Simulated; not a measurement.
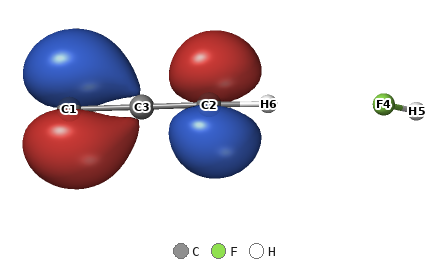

Figure. C$_{3}$H$_{2}$F (doublet). The LUMO (α) at ±0.15 Å⁻³ᐟ² (red and blue are the two phases), seen from one side.

Geometry: PBE0-D4/def2-TZVP; at this geometry the atoms fall into two loosely joined parts.

Theory: UKS PBE0-D4/def2-TZVPP.

```yaml
atoms:
  - { symbol: C, position_ang: [0.9974, -2.9643, 0.9701] }
  - { symbol: C, position_ang: [0.0761, -0.6249, 0.4277] }
  - { symbol: C, position_ang: [0.5274, -1.7542, 0.6792] }
  - { symbol: F, position_ang: [-0.7663, 2.2127, -0.6856] }
  - { symbol: H, position_ang: [-0.5178, 2.6254, -1.4716] }
  - { symbol: H, position_ang: [-0.2512, 0.3465, 0.1174] }
```

Describe this orbital and give its energy.

It lies mainly on C1 (about 50 %), C2 (about 30 %) and C3 (about 15 %); it changes sign across the molecular plane (π type); π-bonding across C1–C3; π-antibonding (a node) across C2–C3. Its energy is −3.82 eV.

The PBE0-D4/def2-TZVPP run behind this (6 atoms in its input) took 12 s of wall time on 2 threads of Arm Neoverse V1. Command: `dft run in.yaml --threads 2 --pin off --events-out ev --progress --plain --max-ram 4352MiB`. The host was shared with other jobs. The program was a development build.
